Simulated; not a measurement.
# Bands of 1T-BiSCl bilayer along high-symmetry lines

1T-BiSCl bilayer, with a = 4.018 Å in the plane. The plot shows bands taken from a PBE calculation with spin–orbit coupling by the program (a plane-wave cutoff of 420 eV and 12 × 12 × 1 k-points). Zero is the top of the valence band.

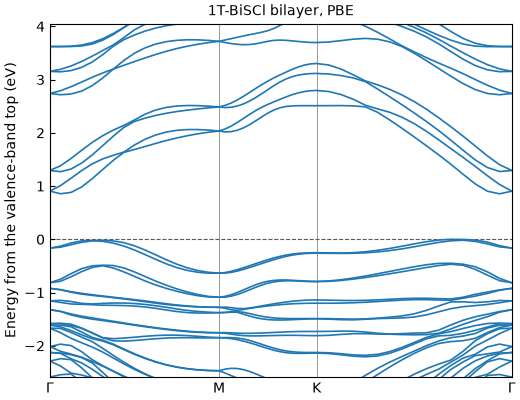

**Where on the path does the valence band peak?** Between Γ and K (about 31 % of the way from Γ).

**Where is the bottom of the conduction band?** Between Γ and K (about 6 % of the way from Γ). Another minimum, between Γ and M (about 6 % of the way from Γ), lies only 1 meV higher.

**Is the gap on this path direct, and how large is it?** Indirect, 0.85 eV; the smallest vertical gap is 0.95 eV.

Gaps from PBE tend to fall short of measured ones, often by a third or more.

Measured cost: 71 s on 4 threads of Intel Xeon Platinum 8488C (Sapphire Rapids), shared host (SCF and bands, PBE, spin-orbit, BiSCl, 6 atoms, k-mesh 12×12×1, cutoff 420 eV).
